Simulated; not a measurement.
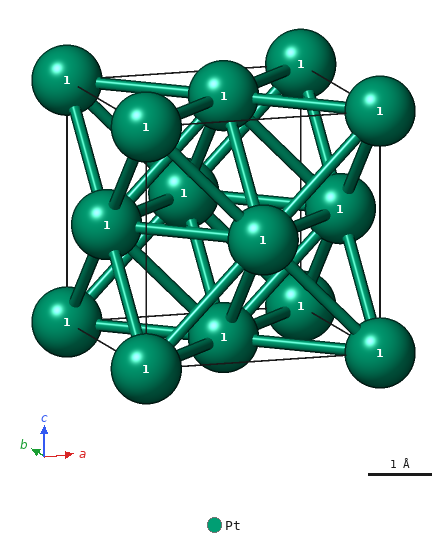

**Figure 1.** The structure (ball-and-stick view of the cell 4 times as large as that of the calculation, set on its symmetry axes, seen slightly off an axis; atoms are numbered from 1 in the order of the input). An atom can appear more than once, as a periodic image.

Run report: Pt, single-point calculation

System: Pt (1 atom in the cell).
Method: DFT PBE, spin-orbit coupling, plane waves, PAW.

It belongs to a series of runs on one base structure; here: bulk with spin-orbit coupling. Figures and captions count atoms from 1; the log counts them from 0 in places.

### The input
```yaml
crystal:
  lattice:
    - [2.8072933488, 0.0, 0.0]
    - [0.0, 3.9701123274, 0.0]
    - [1.4036466744, 1.9850561637, 1.4036466744]
  atoms:
    - { symbol: Pt, position: [0.0, 0.0, 0.0] }
basis:
  ecutwfc: 420
kpoints:
  mp_grid: { grid: [12, 9, 24] }
hamiltonian:
  xc: pbe
scf:
  occupations: { method: gaussian, width: 0.1 }
output:
  forces: true
  stress: true
  eigenvalues: true
magnetization:
  noncollinear: true
  spin_orbit: true
```

Launched with:
```bash
dft run input.yaml --threads 4 --pin off --max-ram 9216MiB --backend cpu --events-out ev --progress --plain --runs-dir out
```

### Output
```
Warning: crystal.symmetry: narrowed to the stabiliser of the k-point mesh — unitary ops 48 → 4, anti-unitary 48 → 4; excluded 88 operations that carry a point of the 12×9×24 mesh (shift [0, 0, 0]) off the mesh (the run samples exactly the mesh kpoints.mp_grid names, as under crystal.symmetry.detect: false, and its converged state has the mesh's symmetry, not the crystal's; ε∞, the Born charges and the force constants of a linear response (`dielectric:` by the response, `phonons.method: dfpt`) are averaged over those of the crystal's operations that the state keeps within a tolerance, where `mesh_tensors`, `unaveraged_element` or `gamma_mean_max_change_ev_ang2` stands beside them; a row that `dielectric.field_direction` solves alone is averaged likewise, with nothing beside; a Γ-centred mesh of equal divisions is mapped onto itself by every operation and keeps the whole group, as does a half-shifted one under kpoints.further_shifts: images)
Engine: dft, x86_64-unknown-linux-gnu
Pseudopotentials: kind: paw_fr
Pseudopotential: Pt, paw_fr, valence charge 18, recommended cutoff 420 eV (normal), Pt.paw#standard-fr
Functional definition: PBE
  parameter kappa = 0.804
  parameter beta = 0.06672455060314922
  exchange = pbe_x(kappa = kappa, mu = beta*pi^2/3)
  correlation = pbe_c(beta = beta)
non-collinear run that drives no moment, with spin-orbit: no starting moment large enough to seed its density (crystal.atoms[].spin), no starting occupations that ask for one, no magnetisation constraint and no magnetic field, so the semilocal B_xc is pinned to zero
Crystal: 1 atoms, lattice volume = 15.644 Å³
Basis set: ecut = 420 eV, 331 PW (Γ), exchange–correlation on 40×54×40 points (8 copies of the dense FFT grid, shifted against one another)
Bands: 26, of which v1, the nominal top of the filled ones, is band 18 counted from 1 (17 counted from 0)
Symmetry: 4 space group operations + 4 with time reversal
k-points: 709 of 2592
Projection manifold: j_resolved (fully-relativistic pseudo-atomic orbitals)
Non-local potential: Pt, projectors of the file, l = 0: 3, l = 1: 4, l = 2: 4, l = 3: 2
PAW form: soft (Blöchl's): semilocal exchange-correlation on the pseudo side does not see the compensation charge
PAW one-centre angular grid: Pt, 590 points (default); XC on 64 Gauss nodes
Initial density: superposition of atomic densities (chi_scale 0.1, normalization cell)
Initial wavefunctions: pseudopotential atomic-orbital guess
Functional: x = pbe(κ = 0.804, μ = 0.2195149727645171), c = pbe(β = 0.06672455060314922)
SCF iter   1: F=—  HF=-12558.004225 eV  |F-HF|=—  |Δ(HF+E_count)|=         —  Δρ=8.57e-2  dr2=1.12e0  dr2_m=0.00e0 (ungated)  ethr=3.10e-3  |M|=0.00e0 ∫|m|=0.00e0 μB  |m|>n=0.0e0 m-floor=0.0e0 τ_xc=0.0e0  β_m=0.30  ⟨swp⟩=5.8  Hψ=41897  notcnv=0  defer=406
preconditioner: auto → none  [metal: Δε(μ)=0.009 eV  Ē_g=13.502 eV  σ=0.100 eV  W_gap=0.05  n_scr=8 (ndim 8)  ℏωp=29.7 eV  f_vac=0.000  D(μ)=1.53/eV (n_scr^D=14)  sad-step TF]
SCF iter   2: F=—  HF=-12557.808611 eV  |F-HF|=—  |Δ(HF+E_count)|=   1.96e-1  Δρ=5.83e-2  dr2=5.09e-1  dr2_m=0.00e0 (ungated)  ethr=3.10e-3  |M|=0.00e0 ∫|m|=0.00e0 μB  |m|>n=0.0e0 m-floor=0.0e0 τ_xc=0.0e0  β_m=0.60  ⟨swp⟩=2.0  Hψ=13572  notcnv=0  defer=2152
SCF iter   3: F=—  HF=-12557.655645 eV  |F-HF|=—  |Δ(HF+E_count)|=   1.53e-1  Δρ=7.54e-3  dr2=3.45e-3  dr2_m=0.00e0 (ungated)  ethr=2.83e-3  |M|=0.00e0 ∫|m|=0.00e0 μB  |m|>n=0.0e0 m-floor=0.0e0 τ_xc=0.0e0  β_m=0.80  ⟨swp⟩=2.0  Hψ=13188  notcnv=0  defer=2162
SCF iter   4: F=—  HF=-12557.657822 eV  |F-HF|=—  |Δ(HF+E_count)|=   2.18e-3  Δρ=1.45e-3  dr2=3.10e-4  dr2_m=0.00e0 (ungated)  ethr=1.91e-5  |M|=0.00e0 ∫|m|=0.00e0 μB  |m|>n=0.0e0 m-floor=0.0e0 τ_xc=0.0e0  β_m=0.69  ⟨swp⟩=2.8  Hψ=17119  notcnv=0  defer=2194
SCF iter   5: F=—  HF=-12557.657716 eV  |F-HF|=—  |Δ(HF+E_count)|=   1.05e-4  Δρ=6.99e-5  dr2=4.31e-7  dr2_m=0.00e0 (ungated)  ethr=1.72e-6  |M|=0.00e0 ∫|m|=0.00e0 μB  |m|>n=0.0e0 m-floor=0.0e0 τ_xc=0.0e0  β_m=0.78  ⟨swp⟩=2.1  Hψ=11842  notcnv=0  defer=2194
SCF iter   6: F=—  HF=-12557.657716 eV  |F-HF|=—  |Δ(HF+E_count)|=   3.39e-7  Δρ=2.17e-5  dr2=3.28e-8  dr2_m=0.00e0 (ungated)  ethr=5.56e-10  |M|=0.00e0 ∫|m|=0.00e0 μB  |m|>n=0.0e0 m-floor=0.0e0 τ_xc=0.0e0  β_m=0.76  ⟨swp⟩=8.8  Hψ=45630  notcnv=0
SCF iter   7: F=-12557.657716 eV  HF=-12557.657716 eV  |F-HF|=1.50e-9  |Δ(HF+E_count)|=   2.84e-9  Δρ=6.00e-6  dr2=2.54e-9  dr2_m=0.00e0 (ungated)  ethr=1.82e-10  |M|=0.00e0 ∫|m|=0.00e0 μB  |m|>n=0.0e0 m-floor=0.0e0 τ_xc=0.0e0  ⟨swp⟩=1.1  Hψ=26716  notcnv=0
SCF 1 converged in 7 iterations: F = -12557.657716 eV  dr2 = 2.54e-9
  greatest PAW one-centre occupation: 1.000 electrons in one spin orbital (limit 2), on the Pt atom at site 0 (counted from 0), in its partial waves of l = 0
SCF converged after 7 iterations
Magnetization: |M| = 0.0000 μB,  M = (+0.0000, +0.0000, +0.0000) μB
Absolute magnetization: 0.0000 μB (∫|m|)
  site 0: m = (+0.0000, +0.0000, +0.0000) μB, |m| = 0.0000 μB  (R = 1.16 Å)
Free energy (F): -12557.657716 eV
Harris-Foulkes:  -12557.657716 eV  (|F-HF|=1.50e-9)
Internal energy: -12557.649542 eV  (E = F + TS)
E sigma→0 (E₀):  -12557.653629 eV
Entropy (-TS):   -0.008173 eV (-8.173 meV/atom)
Fermi energy:    22.382562 eV
--- Per-component energies (eV) ---
  E_band       = -150.643039
  E_kinetic    = 636.608706
  E_local      = -1503.606135  (includes V_loc(G=0)·N_el)
  E_nonlocal   = 188.016462
  E_hartree    = 557.192937
  E_xc         = -261.702860
  E_vxc        = -302.788831  (∫ρ·V_xc dr)
  E_paw        = -9480.204083  (= ΣΔE_a)
  E_vpaw       = -283.260969  (= ΣTr[D̂ρ^β])
  E_aug_tail   = 0.000171  (compensation charges beyond the density's cutoff)
  E_ewald      = -2693.954741
  E_smearing   = -0.008173  (= −TS)
  E_closure    = 0.000000  (closes the sum)
  Σ components = -12557.657716   (vs F -12557.657716, Δ=0.00e0)
--- Forces (eV/Å), atoms counted from 1 ---
  atom   1  Pt     0.00000000     0.00000000     0.00000000
  max |Σ_I F_I| component: 6.31e-30 eV/Å
--- Stress (GPa, compression-positive) ---
        0.381508      -0.000000       0.000000
       -0.000000       0.501715       0.025239
        0.000000       0.025239       0.335818
  P = ⅓ Tr σ = 0.4063 GPa (4.063 kbar)
--- Band table (eV; the first three rows and the last of 709) ---
  k-point 0: bands = ["-75.8781", "-75.8781", "-41.1081", "-41.1081", "-26.0030", "-26.0030", "-26.0009", "-26.0009", "12.4857", "12.4857", "18.2664", "18.2664", "18.2679", "18.2679", "19.2574", "19.2574", "20.9603", "20.9603", "20.9614", "20.9614", "37.0124", "37.0124", "41.1535", "41.1535", "41.9139", "41.9139"]
  k-point 1: bands = ["-75.8768", "-75.8768", "-41.1121", "-41.1121", "-26.0201", "-26.0201", "-26.0052", "-26.0052", "12.6652", "12.6652", "18.2431", "18.2431", "18.3186", "18.3186", "19.2871", "19.2871", "20.8779", "20.8779", "20.9731", "20.9731", "37.2831", "37.2831", "40.7017", "40.7017", "41.6578", "41.6578"]
  k-point 2: bands = ["-75.8733", "-75.8733", "-41.1235", "-41.1235", "-26.0677", "-26.0677", "-26.0180", "-26.0180", "13.1834", "13.1834", "18.1336", "18.1336", "18.4419", "18.4419", "19.4286", "19.4286", "20.6597", "20.6597", "21.0572", "21.0572", "37.9910", "37.9910", "39.2558", "39.2558", "41.5610", "41.5610"]
  k-point 708: bands = ["-75.8500", "-75.8500", "-41.1983", "-41.1983", "-26.3859", "-26.3859", "-26.0831", "-26.0831", "15.3429", "15.3429", "18.1145", "18.1145", "19.1188", "19.1188", "21.3279", "21.3279", "22.2794", "22.2794", "22.9509", "22.9509", "28.0374", "28.0374", "36.6354", "36.6354", "40.1398", "40.1398"]
```

### Results in brief

| quantity | value |
| --- | --- |
| outcome | converged |
| space group (tolerance 0.01 Å) | Fm-3m (225) |
| electrons treated | 18 |
| free energy | −12557.6577 eV |
| Fermi energy | 22.383 eV |
| gap on the k-point mesh | none (metallic) |
| net moment of the cell | 0.00 μB |
| integrated absolute moment | 0.00 μB |
| pressure | 0.41 GPa |
| largest force (length of the vector) | under 0.001 eV/Å |
| hardware | 4 threads of INTEL XEON PLATINUM @ 2.10GHz (Emerald Rapids), 24 GiB of memory available, shared host |
| wall time | 6.4 s (CPU time 24 s) |
| peak memory | 0.78 GiB |

### Notes

Warnings of the run: the k-point mesh lowers the symmetry that the run can use.
